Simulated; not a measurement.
## Single-point calculation of CHClFNSi (charge −1)

CHClFNSi, charge −1, multiplicity 2, computed with PBE/def2-SVP, UKS.

The geometry was optimised with r2SCAN/def2-SVP.

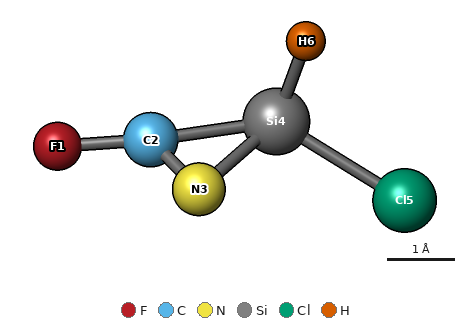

The input geometry (ball-and-stick view, seen on its broad side; atoms are numbered from 1 in the order of the input).

Key numbers:

- outcome: converged
- total energy: −942.085251 hartree
- basis functions: 83
- ⟨S²⟩: 0.752
- SCF solution under orbital rotations: stable
- hardware: 1 thread of Arm Neoverse V1, 24 GiB of memory available, shared host
- wall time: 2.9 s
- peak memory: 0.13 GiB

Input:
```yaml
crystal:
  periodic: [false, false, false]
  atoms:
    - {symbol: F, position_ang: [0.493871, -2.568377, -0.260548]}
    - {symbol: C, position_ang: [0.137875, -1.224756, -0.134057]}
    - {symbol: N, position_ang: [0.988485, -0.306562, -0.332703]}
    - {symbol: Si, position_ang: [-0.607211, 0.534752, 0.030852]}
    - {symbol: Cl, position_ang: [-0.336144, 2.588334, -0.852566]}
    - {symbol: H, position_ang: [-0.634876, 0.912709, 1.502923]}
basis:
  gaussian: {orbitals: def2-SVP}
total_charge: -1
magnetization: {spin_polarized: true, initial_magnetization: 1}
hamiltonian: {xc: pbe}
```

Run as:
```bash
dft run molecule.yaml --threads 1 --pin off --max-ram 3480MiB --events-out events.jsonl --progress --plain --runs-dir runs
```

Log:
```
Functional definition: PBE
  name "PBE"
  parameter kappa = 0.804
  parameter beta = 0.06672455060314922
  exchange = pbe_x(kappa = kappa, mu = beta*pi^2/3)
  correlation = pbe_c(beta = beta)
927 factors; their error is unknown
mean field evaluation 1: about -25630.3578 eV, gradient 3.5e1 eV
mean field evaluation 2: about -25583.6313 eV, gradient 9.7e1 eV
mean field evaluation 4: about -25635.0665 eV, gradient 1.2e1 eV
mean field evaluation 8: about -25635.5191 eV, gradient 9.0e-2 eV
mean field evaluation 16: about -25635.4456 eV, gradient 4.1e-4 eV
mean field -25635.44560063 eV, -942.0852494939 hartree, gradient 1.5e-5 eV, S^2 0.752322; 0 other end points of the search recorded, 0 dependent functions left out
reference -25635.44562813 eV, -942.0852505045 hartree; 28, 27 occupied and 55, 56 virtual orbitals, 927 factors
Total energy: -25635.44562813 eV, -942.0852505045 hartree
```
